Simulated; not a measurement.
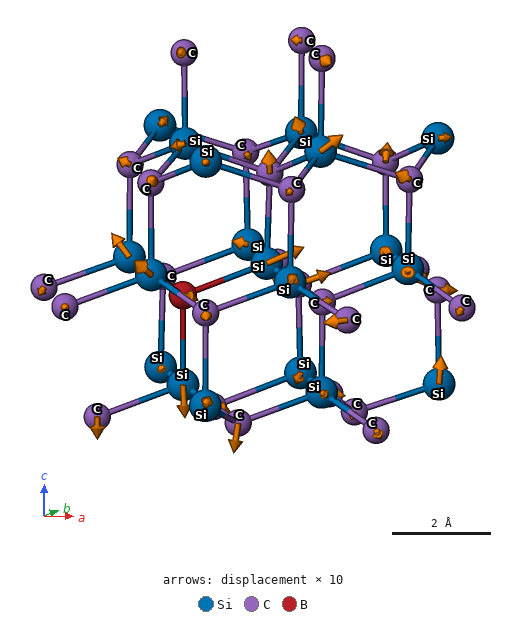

A relaxation of a defect cell of composition Si48C47B. The starting structure is drawn; orange arrows show the displacements, magnified 10 times.

A ball-and-stick model of the atoms within 5.0 Å of the atom that moves most (axes of the cell of the calculation), seen slightly off an axis.

Method: DFT, PBEsol, PAW, plane waves. (plane-wave cutoff 420 eV; k-point mesh 1 × 1 × 1; mesh shifted by (0.25, 0.25, 0.25); collinear spin; atoms relaxed in a fixed cell; force threshold 0.03 eV/Å; at most 80 steps)

Describe the change and its energy.

Over 5 accepted moves (7 points after the start) the energy falls by 1.794 eV per cell of the calculation. Largest force component: 1.7 eV/Å at the start, 0.01 eV/Å at the end. The line search rejected the trial steps at points 4, 6 of the run. A Si atom moves most: 0.086 Å roughly along [3 1 1]. By element the largest moves are Si 0.086 Å, C 0.073 Å, B 0.039 Å. The cell doesn't change. Some distances before and after: B–Si 1.848 → 1.937 Å, C–Si 1.942 → 1.865 Å, C–Si 1.952 → 1.884 Å, B–Si 1.900 → 1.961 Å. Among the angles between lasting bonds that change: C–Si–C 112.7° → 108.8°, C–Si–C 112.2° → 108.5°, Si–C–Si 106.2° → 109.8°.

Time and hardware: the PBEsol relaxation behind this (96 atoms in its input) took 17 s of wall time on one NVIDIA H100 GPU, with 4 threads of AMD EPYC 7R13. Command: `dft run in.yaml --threads 4 --pin off --max-ram 42750MiB --runs-dir r --events-out ev --progress --plain --backend cuda --devices 0, --max-vram 37GiB`. The host was shared with other jobs. The program was a development build.
